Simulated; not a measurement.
# Run report: C$_{3}$H$_{10}$O$_{2}$Si, molecular dynamics (part 1 of 2)

C$_{3}$H$_{10}$O$_{2}$Si, computed with RKS PBE-D4/STO-3G.

It belongs to a series of runs on one base structure; here: dynamics from the start. Figures and captions count atoms from 1; the log counts them from 0 in places.

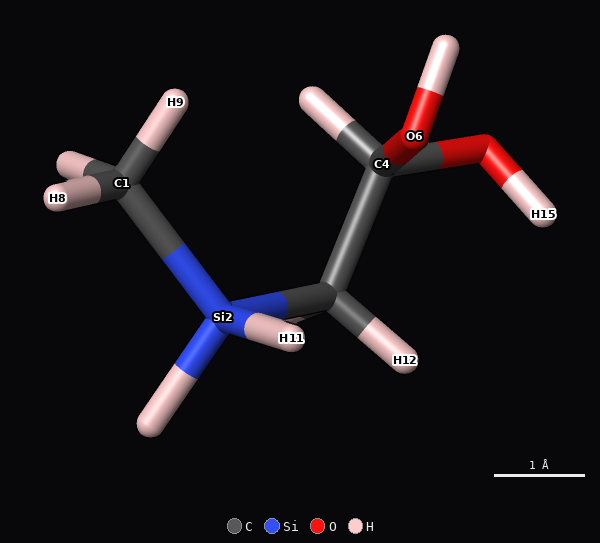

*The input geometry (stick view, seen at a tilt; atoms are numbered from 1 in the order of the input).*

Bond lengths as drawn: C–C 1.57 Å, C–H 1.10 to 1.13 Å, C–O 1.47 to 1.48 Å, C–Si 1.88 to 1.89 Å, H–O 1.04 Å and H–Si 1.46 Å.

The input:
```yaml
crystal:
  periodic: [false, false, false]
  atoms:
    - { symbol: C, position_ang: [0.007184, -2.134232, -0.328734] }
    - { symbol: Si, position_ang: [1.24328, -0.72584, -0.483064] }
    - { symbol: C, position_ang: [0.361424, 0.943189, -0.635014] }
    - { symbol: C, position_ang: [-0.854766, 1.055444, 0.354968] }
    - { symbol: O, position_ang: [-1.406274, 2.412684, 0.502566] }
    - { symbol: O, position_ang: [-0.365762, 0.506364, 1.640167] }
    - { symbol: H, position_ang: [-0.689208, -2.156967, -1.183658] }
    - { symbol: H, position_ang: [0.520197, -3.109481, -0.288163] }
    - { symbol: H, position_ang: [-0.589308, -2.027447, 0.592632] }
    - { symbol: H, position_ang: [2.056439, -0.924458, -1.677338] }
    - { symbol: H, position_ang: [2.136866, -0.712675, 0.666212] }
    - { symbol: H, position_ang: [1.075317, 1.761948, -0.416838] }
    - { symbol: H, position_ang: [-0.011672, 1.103007, -1.663623] }
    - { symbol: H, position_ang: [-1.729316, 0.462922, -0.044357] }
    - { symbol: H, position_ang: [-0.555283, 2.937895, 0.786196] }
    - { symbol: H, position_ang: [-1.222217, 0.584849, 2.222348] }
basis:
  gaussian: { orbitals: STO-3G }
hamiltonian:
  xc: pbe
  dispersion: d4
md:
  timestep: 1.0
  n_steps: 139
  ensemble: nvt_langevin
  temperature: 300.0
  initial_velocities: maxwell_boltzmann
  seed: 312846
  friction: 0.05
scf:
  lower_state_search: "off"
```

Launch command:
```bash
dft run input.yaml --threads 1 --pin off --max-ram 2048MiB --backend cpu --events-out ev --progress --plain --runs-dir out
```

Output:
```
Engine: dft, x86_64-unknown-linux-gnu
Functional definition: PBE
  parameter kappa = 0.804
  parameter beta = 0.06672455060314922
  exchange = pbe_x(kappa = kappa, mu = beta*pi^2/3)
  correlation = pbe_c(beta = beta)
these checks for a lower state are left out or cut short: stability, starts, cluster_reference, orbital_swaps, neighbouring_geometries, increment
656 factors; integrals over basis functions are off by at most 1.2e-5 eV
mean field evaluation 1: about -15043.8104 eV, gradient 2.6e1 eV
mean field evaluation 2: about -15042.1999 eV, gradient 3.6e1 eV
mean field evaluation 4: about -15045.9429 eV, gradient 9.9e-1 eV
mean field evaluation 8: about -15045.7933 eV, gradient 7.8e-2 eV
mean field evaluation 16: about -15045.7933 eV, gradient 4.0e-6 eV
mean field -15045.79327137 eV, -552.9227043178 hartree, gradient 4.0e-6 eV, S^2 0.000000; 0 other end points of the search recorded, 0 dependent functions left out
the calculation of the forces begins
reference -15045.79329882 eV, -552.9227053266 hartree; 29, 29 occupied and 15, 15 virtual orbitals, 656 factors
md step     0: t =     0.00 fs  T =   281.2 K  F+E_penalty+E_count = -15046.13124906 eV  E_kin = 0.581670 eV  (14 SCF iters)
these checks for a lower state are left out or cut short: stability, starts, cluster_reference, orbital_swaps, neighbouring_geometries, increment
656 factors; integrals over basis functions are off by at most 1.3e-5 eV
mean field -15045.73109165 eV, -552.9204192554 hartree, gradient 3.1e-6 eV, S^2 0.000000; 0 other end points of the search recorded, 0 dependent functions left out
the calculation of the forces begins
reference -15045.73111911 eV, -552.9204202643 hartree; 29, 29 occupied and 15, 15 virtual orbitals, 656 factors
md step     1: t =     1.00 fs  T =   292.7 K  F+E_penalty+E_count = -15046.06913221 eV  E_kin = 0.605443 eV  (19 SCF iters, 3 dispersion substeps)
[... from here on the SCF iterations and repeated set-up lines of each step are left out, up to the last step ...]
md step     2: t =     2.00 fs  T =   242.4 K  F+E_penalty+E_count = -15045.92343889 eV  E_kin = 0.501311 eV  (19 SCF iters, 3 dispersion substeps)
md step     3: t =     3.00 fs  T =   208.5 K  F+E_penalty+E_count = -15045.80296423 eV  E_kin = 0.431285 eV  (18 SCF iters, 3 dispersion substeps)
md step     4: t =     4.00 fs  T =   226.3 K  F+E_penalty+E_count = -15045.77181264 eV  E_kin = 0.467963 eV  (19 SCF iters, 3 dispersion substeps)
md step     5: t =     5.00 fs  T =   241.9 K  F+E_penalty+E_count = -15045.78414157 eV  E_kin = 0.500257 eV  (19 SCF iters, 3 dispersion substeps)
md step     6: t =     6.00 fs  T =   216.1 K  F+E_penalty+E_count = -15045.80183455 eV  E_kin = 0.447022 eV  (19 SCF iters, 3 dispersion substeps)
md step     7: t =     7.00 fs  T =   228.5 K  F+E_penalty+E_count = -15045.82887393 eV  E_kin = 0.472673 eV  (19 SCF iters, 3 dispersion substeps)
md step     8: t =     8.00 fs  T =   225.0 K  F+E_penalty+E_count = -15045.82171171 eV  E_kin = 0.465415 eV  (19 SCF iters, 3 dispersion substeps)
md step     9: t =     9.00 fs  T =   230.4 K  F+E_penalty+E_count = -15045.76819991 eV  E_kin = 0.476570 eV  (19 SCF iters, 3 dispersion substeps)
md step    10: t =    10.00 fs  T =   220.6 K  F+E_penalty+E_count = -15045.73384888 eV  E_kin = 0.456222 eV  (19 SCF iters, 3 dispersion substeps)
md step    11: t =    11.00 fs  T =   213.1 K  F+E_penalty+E_count = -15045.74314472 eV  E_kin = 0.440688 eV  (19 SCF iters, 3 dispersion substeps)
md step    12: t =    12.00 fs  T =   232.2 K  F+E_penalty+E_count = -15045.78087881 eV  E_kin = 0.480213 eV  (19 SCF iters, 3 dispersion substeps)
md step    13: t =    13.00 fs  T =   233.2 K  F+E_penalty+E_count = -15045.79429662 eV  E_kin = 0.482353 eV  (19 SCF iters, 3 dispersion substeps)
md step    14: t =    14.00 fs  T =   243.9 K  F+E_penalty+E_count = -15045.72493435 eV  E_kin = 0.504510 eV  (19 SCF iters, 3 dispersion substeps)
md step    15: t =    15.00 fs  T =   184.9 K  F+E_penalty+E_count = -15045.65604816 eV  E_kin = 0.382312 eV  (19 SCF iters, 3 dispersion substeps)
md step    16: t =    16.00 fs  T =   258.3 K  F+E_penalty+E_count = -15045.71201825 eV  E_kin = 0.534301 eV  (18 SCF iters, 3 dispersion substeps)
md step    17: t =    17.00 fs  T =   316.1 K  F+E_penalty+E_count = -15045.76506366 eV  E_kin = 0.653708 eV  (19 SCF iters, 3 dispersion substeps)
md step    18: t =    18.00 fs  T =   296.6 K  F+E_penalty+E_count = -15045.67307026 eV  E_kin = 0.613411 eV  (19 SCF iters, 3 dispersion substeps)
md step    19: t =    19.00 fs  T =   271.9 K  F+E_penalty+E_count = -15045.57013814 eV  E_kin = 0.562289 eV  (18 SCF iters, 3 dispersion substeps)
md step    20: t =    20.00 fs  T =   252.2 K  F+E_penalty+E_count = -15045.53399897 eV  E_kin = 0.521622 eV  (19 SCF iters, 3 dispersion substeps)
md step    21: t =    21.00 fs  T =   283.7 K  F+E_penalty+E_count = -15045.51512695 eV  E_kin = 0.586689 eV  (19 SCF iters, 3 dispersion substeps)
md step    22: t =    22.00 fs  T =   271.7 K  F+E_penalty+E_count = -15045.47389286 eV  E_kin = 0.561899 eV  (18 SCF iters, 3 dispersion substeps)
md step    23: t =    23.00 fs  T =   250.6 K  F+E_penalty+E_count = -15045.41348945 eV  E_kin = 0.518355 eV  (19 SCF iters, 3 dispersion substeps)
md step    24: t =    24.00 fs  T =   238.4 K  F+E_penalty+E_count = -15045.36774866 eV  E_kin = 0.493125 eV  (18 SCF iters, 3 dispersion substeps)
md step    25: t =    25.00 fs  T =   315.7 K  F+E_penalty+E_count = -15045.45263702 eV  E_kin = 0.652918 eV  (18 SCF iters, 3 dispersion substeps)
md step    26: t =    26.00 fs  T =   373.6 K  F+E_penalty+E_count = -15045.57533149 eV  E_kin = 0.772749 eV  (19 SCF iters, 3 dispersion substeps)
md step    27: t =    27.00 fs  T =   349.1 K  F+E_penalty+E_count = -15045.59819241 eV  E_kin = 0.721981 eV  (19 SCF iters, 3 dispersion substeps)
md step    28: t =    28.00 fs  T =   291.6 K  F+E_penalty+E_count = -15045.55209228 eV  E_kin = 0.603111 eV  (19 SCF iters, 3 dispersion substeps)
md step    29: t =    29.00 fs  T =   289.5 K  F+E_penalty+E_count = -15045.51854503 eV  E_kin = 0.598755 eV  (19 SCF iters, 3 dispersion substeps)
md step    30: t =    30.00 fs  T =   284.4 K  F+E_penalty+E_count = -15045.53675927 eV  E_kin = 0.588285 eV  (19 SCF iters, 3 dispersion substeps)
md step    31: t =    31.00 fs  T =   361.6 K  F+E_penalty+E_count = -15045.62221199 eV  E_kin = 0.747751 eV  (18 SCF iters, 3 dispersion substeps)
md step    32: t =    32.00 fs  T =   359.9 K  F+E_penalty+E_count = -15045.65692638 eV  E_kin = 0.744315 eV  (19 SCF iters, 3 dispersion substeps)
md step    33: t =    33.00 fs  T =   322.8 K  F+E_penalty+E_count = -15045.60859088 eV  E_kin = 0.667675 eV  (19 SCF iters, 3 dispersion substeps)
md step    34: t =    34.00 fs  T =   313.6 K  F+E_penalty+E_count = -15045.59046595 eV  E_kin = 0.648558 eV  (19 SCF iters, 3 dispersion substeps)
md step    35: t =    35.00 fs  T =   342.8 K  F+E_penalty+E_count = -15045.64320512 eV  E_kin = 0.708991 eV  (18 SCF iters, 3 dispersion substeps)
md step    36: t =    36.00 fs  T =   351.8 K  F+E_penalty+E_count = -15045.70961926 eV  E_kin = 0.727486 eV  (18 SCF iters, 3 dispersion substeps)
md step    37: t =    37.00 fs  T =   287.0 K  F+E_penalty+E_count = -15045.69461248 eV  E_kin = 0.593565 eV  (19 SCF iters, 3 dispersion substeps)
md step    38: t =    38.00 fs  T =   262.8 K  F+E_penalty+E_count = -15045.62439602 eV  E_kin = 0.543415 eV  (19 SCF iters, 3 dispersion substeps)
md step    39: t =    39.00 fs  T =   203.4 K  F+E_penalty+E_count = -15045.57601345 eV  E_kin = 0.420671 eV  (19 SCF iters, 3 dispersion substeps)
md step    40: t =    40.00 fs  T =   197.5 K  F+E_penalty+E_count = -15045.59297356 eV  E_kin = 0.408405 eV  (19 SCF iters, 3 dispersion substeps)
md step    41: t =    41.00 fs  T =   247.7 K  F+E_penalty+E_count = -15045.61885923 eV  E_kin = 0.512333 eV  (19 SCF iters, 3 dispersion substeps)
md step    42: t =    42.00 fs  T =   198.7 K  F+E_penalty+E_count = -15045.57480262 eV  E_kin = 0.410988 eV  (19 SCF iters, 3 dispersion substeps)
md step    43: t =    43.00 fs  T =   181.0 K  F+E_penalty+E_count = -15045.47860191 eV  E_kin = 0.374238 eV  (19 SCF iters, 3 dispersion substeps)
md step    44: t =    44.00 fs  T =   202.6 K  F+E_penalty+E_count = -15045.48865587 eV  E_kin = 0.419009 eV  (19 SCF iters, 3 dispersion substeps)
md step    45: t =    45.00 fs  T =   302.7 K  F+E_penalty+E_count = -15045.65818932 eV  E_kin = 0.626000 eV  (19 SCF iters, 3 dispersion substeps)
md step    46: t =    46.00 fs  T =   347.0 K  F+E_penalty+E_count = -15045.74272261 eV  E_kin = 0.717595 eV  (19 SCF iters, 3 dispersion substeps)
md step    47: t =    47.00 fs  T =   267.9 K  F+E_penalty+E_count = -15045.69244824 eV  E_kin = 0.554096 eV  (19 SCF iters, 3 dispersion substeps)
md step    48: t =    48.00 fs  T =   245.7 K  F+E_penalty+E_count = -15045.66420919 eV  E_kin = 0.508206 eV  (18 SCF iters, 3 dispersion substeps)
md step    49: t =    49.00 fs  T =   219.7 K  F+E_penalty+E_count = -15045.68409123 eV  E_kin = 0.454295 eV  (19 SCF iters, 3 dispersion substeps)
md step    50: t =    50.00 fs  T =   237.8 K  F+E_penalty+E_count = -15045.67264152 eV  E_kin = 0.491863 eV  (19 SCF iters, 3 dispersion substeps)
md step    51: t =    51.00 fs  T =   171.4 K  F+E_penalty+E_count = -15045.58468423 eV  E_kin = 0.354564 eV  (19 SCF iters, 3 dispersion substeps)
md step    52: t =    52.00 fs  T =   170.7 K  F+E_penalty+E_count = -15045.51473653 eV  E_kin = 0.353086 eV  (19 SCF iters, 3 dispersion substeps)
md step    53: t =    53.00 fs  T =   159.6 K  F+E_penalty+E_count = -15045.53184818 eV  E_kin = 0.330052 eV  (18 SCF iters, 3 dispersion substeps)
md step    54: t =    54.00 fs  T =   186.9 K  F+E_penalty+E_count = -15045.59900623 eV  E_kin = 0.386632 eV  (19 SCF iters, 3 dispersion substeps)
md step    55: t =    55.00 fs  T =   192.3 K  F+E_penalty+E_count = -15045.64033316 eV  E_kin = 0.397728 eV  (19 SCF iters, 3 dispersion substeps)
md step    56: t =    56.00 fs  T =   192.3 K  F+E_penalty+E_count = -15045.64879820 eV  E_kin = 0.397727 eV  (19 SCF iters, 3 dispersion substeps)
md step    57: t =    57.00 fs  T =   242.4 K  F+E_penalty+E_count = -15045.69044711 eV  E_kin = 0.501414 eV  (18 SCF iters, 3 dispersion substeps)
md step    58: t =    58.00 fs  T =   282.7 K  F+E_penalty+E_count = -15045.75585037 eV  E_kin = 0.584759 eV  (18 SCF iters, 3 dispersion substeps)
md step    59: t =    59.00 fs  T =   341.2 K  F+E_penalty+E_count = -15045.80974663 eV  E_kin = 0.705554 eV  (18 SCF iters, 3 dispersion substeps)
md step    60: t =    60.00 fs  T =   381.5 K  F+E_penalty+E_count = -15045.82868513 eV  E_kin = 0.788939 eV  (18 SCF iters, 3 dispersion substeps)
md step    61: t =    61.00 fs  T =   330.9 K  F+E_penalty+E_count = -15045.77995024 eV  E_kin = 0.684449 eV  (18 SCF iters, 3 dispersion substeps)
md step    62: t =    62.00 fs  T =   276.9 K  F+E_penalty+E_count = -15045.67452103 eV  E_kin = 0.572759 eV  (18 SCF iters, 3 dispersion substeps)
md step    63: t =    63.00 fs  T =   233.9 K  F+E_penalty+E_count = -15045.61172858 eV  E_kin = 0.483818 eV  (19 SCF iters, 3 dispersion substeps)
md step    64: t =    64.00 fs  T =   278.4 K  F+E_penalty+E_count = -15045.62051095 eV  E_kin = 0.575688 eV  (19 SCF iters, 3 dispersion substeps)
md step    65: t =    65.00 fs  T =   306.7 K  F+E_penalty+E_count = -15045.60788703 eV  E_kin = 0.634272 eV  (19 SCF iters, 3 dispersion substeps)
md step    66: t =    66.00 fs  T =   327.0 K  F+E_penalty+E_count = -15045.57653004 eV  E_kin = 0.676293 eV  (18 SCF iters, 3 dispersion substeps)
md step    67: t =    67.00 fs  T =   322.2 K  F+E_penalty+E_count = -15045.60070685 eV  E_kin = 0.666352 eV  (18 SCF iters, 3 dispersion substeps)
md step    68: t =    68.00 fs  T =   352.8 K  F+E_penalty+E_count = -15045.67257939 eV  E_kin = 0.729592 eV  (19 SCF iters, 3 dispersion substeps)
md step    69: t =    69.00 fs  T =   410.1 K  F+E_penalty+E_count = -15045.70812423 eV  E_kin = 0.848238 eV  (18 SCF iters, 3 dispersion substeps)
md step    70: t =    70.00 fs  T =   371.5 K  F+E_penalty+E_count = -15045.65636292 eV  E_kin = 0.768360 eV  (18 SCF iters, 3 dispersion substeps)
md step    71: t =    71.00 fs  T =   321.7 K  F+E_penalty+E_count = -15045.56089014 eV  E_kin = 0.665406 eV  (18 SCF iters, 3 dispersion substeps)
md step    72: t =    72.00 fs  T =   283.3 K  F+E_penalty+E_count = -15045.53484592 eV  E_kin = 0.585938 eV  (18 SCF iters, 3 dispersion substeps)
md step    73: t =    73.00 fs  T =   317.1 K  F+E_penalty+E_count = -15045.58876856 eV  E_kin = 0.655867 eV  (18 SCF iters, 3 dispersion substeps)
md step    74: t =    74.00 fs  T =   319.5 K  F+E_penalty+E_count = -15045.57348449 eV  E_kin = 0.660682 eV  (19 SCF iters, 3 dispersion substeps)
md step    75: t =    75.00 fs  T =   230.9 K  F+E_penalty+E_count = -15045.47966856 eV  E_kin = 0.477460 eV  (19 SCF iters, 3 dispersion substeps)
md step    76: t =    76.00 fs  T =   245.0 K  F+E_penalty+E_count = -15045.41900283 eV  E_kin = 0.506716 eV  (19 SCF iters, 3 dispersion substeps)
md step    77: t =    77.00 fs  T =   279.0 K  F+E_penalty+E_count = -15045.44786070 eV  E_kin = 0.577090 eV  (19 SCF iters, 3 dispersion substeps)
md step    78: t =    78.00 fs  T =   328.8 K  F+E_penalty+E_count = -15045.54593547 eV  E_kin = 0.679915 eV  (18 SCF iters, 3 dispersion substeps)
md step    79: t =    79.00 fs  T =   351.4 K  F+E_penalty+E_count = -15045.63410441 eV  E_kin = 0.726778 eV  (18 SCF iters, 3 dispersion substeps)
md step    80: t =    80.00 fs  T =   375.4 K  F+E_penalty+E_count = -15045.61217722 eV  E_kin = 0.776354 eV  (18 SCF iters, 3 dispersion substeps)
md step    81: t =    81.00 fs  T =   315.8 K  F+E_penalty+E_count = -15045.47051530 eV  E_kin = 0.653114 eV  (19 SCF iters, 3 dispersion substeps)
md step    82: t =    82.00 fs  T =   314.3 K  F+E_penalty+E_count = -15045.41624838 eV  E_kin = 0.650053 eV  (18 SCF iters, 3 dispersion substeps)
md step    83: t =    83.00 fs  T =   396.3 K  F+E_penalty+E_count = -15045.52560384 eV  E_kin = 0.819663 eV  (18 SCF iters, 3 dispersion substeps)
md step    84: t =    84.00 fs  T =   407.2 K  F+E_penalty+E_count = -15045.58248470 eV  E_kin = 0.842092 eV  (18 SCF iters, 3 dispersion substeps)
md step    85: t =    85.00 fs  T =   315.3 K  F+E_penalty+E_count = -15045.47477754 eV  E_kin = 0.652120 eV  (19 SCF iters, 3 dispersion substeps)
md step    86: t =    86.00 fs  T =   306.5 K  F+E_penalty+E_count = -15045.34326735 eV  E_kin = 0.633881 eV  (19 SCF iters, 3 dispersion substeps)
md step    87: t =    87.00 fs  T =   312.6 K  F+E_penalty+E_count = -15045.32883628 eV  E_kin = 0.646540 eV  (19 SCF iters, 3 dispersion substeps)
md step    88: t =    88.00 fs  T =   331.9 K  F+E_penalty+E_count = -15045.40788004 eV  E_kin = 0.686472 eV  (18 SCF iters, 3 dispersion substeps)
md step    89: t =    89.00 fs  T =   362.0 K  F+E_penalty+E_count = -15045.44936845 eV  E_kin = 0.748576 eV  (20 SCF iters, 3 dispersion substeps)
md step    90: t =    90.00 fs  T =   362.8 K  F+E_penalty+E_count = -15045.36681612 eV  E_kin = 0.750228 eV  (20 SCF iters, 3 dispersion substeps)
md step    91: t =    91.00 fs  T =   289.6 K  F+E_penalty+E_count = -15045.25675733 eV  E_kin = 0.598866 eV  (20 SCF iters, 3 dispersion substeps)
md step    92: t =    92.00 fs  T =   272.6 K  F+E_penalty+E_count = -15045.26519126 eV  E_kin = 0.563684 eV  (19 SCF iters, 3 dispersion substeps)
md step    93: t =    93.00 fs  T =   302.0 K  F+E_penalty+E_count = -15045.39437790 eV  E_kin = 0.624658 eV  (19 SCF iters, 3 dispersion substeps)
md step    94: t =    94.00 fs  T =   346.9 K  F+E_penalty+E_count = -15045.46374519 eV  E_kin = 0.717524 eV  (19 SCF iters, 3 dispersion substeps)
md step    95: t =    95.00 fs  T =   366.9 K  F+E_penalty+E_count = -15045.40029997 eV  E_kin = 0.758727 eV  (19 SCF iters, 3 dispersion substeps)
md step    96: t =    96.00 fs  T =   324.0 K  F+E_penalty+E_count = -15045.36856800 eV  E_kin = 0.670052 eV  (19 SCF iters, 3 dispersion substeps)
md step    97: t =    97.00 fs  T =   398.1 K  F+E_penalty+E_count = -15045.43214804 eV  E_kin = 0.823288 eV  (18 SCF iters, 3 dispersion substeps)
md step    98: t =    98.00 fs  T =   394.2 K  F+E_penalty+E_count = -15045.45648729 eV  E_kin = 0.815170 eV  (18 SCF iters, 3 dispersion substeps)
md step    99: t =    99.00 fs  T =   399.4 K  F+E_penalty+E_count = -15045.41695658 eV  E_kin = 0.825999 eV  (18 SCF iters, 3 dispersion substeps)
md step   100: t =   100.00 fs  T =   332.3 K  F+E_penalty+E_count = -15045.39109281 eV  E_kin = 0.687200 eV  (18 SCF iters, 3 dispersion substeps)
md step   101: t =   101.00 fs  T =   371.1 K  F+E_penalty+E_count = -15045.45878758 eV  E_kin = 0.767565 eV  (18 SCF iters, 3 dispersion substeps)
md step   102: t =   102.00 fs  T =   393.3 K  F+E_penalty+E_count = -15045.57545240 eV  E_kin = 0.813345 eV  (18 SCF iters, 3 dispersion substeps)
md step   103: t =   103.00 fs  T =   401.8 K  F+E_penalty+E_count = -15045.59100396 eV  E_kin = 0.830968 eV  (19 SCF iters, 3 dispersion substeps)
md step   104: t =   104.00 fs  T =   332.3 K  F+E_penalty+E_count = -15045.44484196 eV  E_kin = 0.687329 eV  (19 SCF iters, 3 dispersion substeps)
md step   105: t =   105.00 fs  T =   274.2 K  F+E_penalty+E_count = -15045.26707069 eV  E_kin = 0.567082 eV  (18 SCF iters, 3 dispersion substeps)
md step   106: t =   106.00 fs  T =   248.4 K  F+E_penalty+E_count = -15045.22904959 eV  E_kin = 0.513824 eV  (18 SCF iters, 3 dispersion substeps)
md step   107: t =   107.00 fs  T =   365.1 K  F+E_penalty+E_count = -15045.32380055 eV  E_kin = 0.755058 eV  (18 SCF iters, 3 dispersion substeps)
md step   108: t =   108.00 fs  T =   329.7 K  F+E_penalty+E_count = -15045.35896587 eV  E_kin = 0.681888 eV  (18 SCF iters, 3 dispersion substeps)
```

The PBE-D4/STO-3G dynamics run behind this (16 atoms in its input) took 7.7 min of wall time on one thread of Intel Xeon Platinum 8259CL (Skylake/Cascade Lake), with a peak memory of 0.11 GiB. The host was shared with other jobs. The program was a development build.
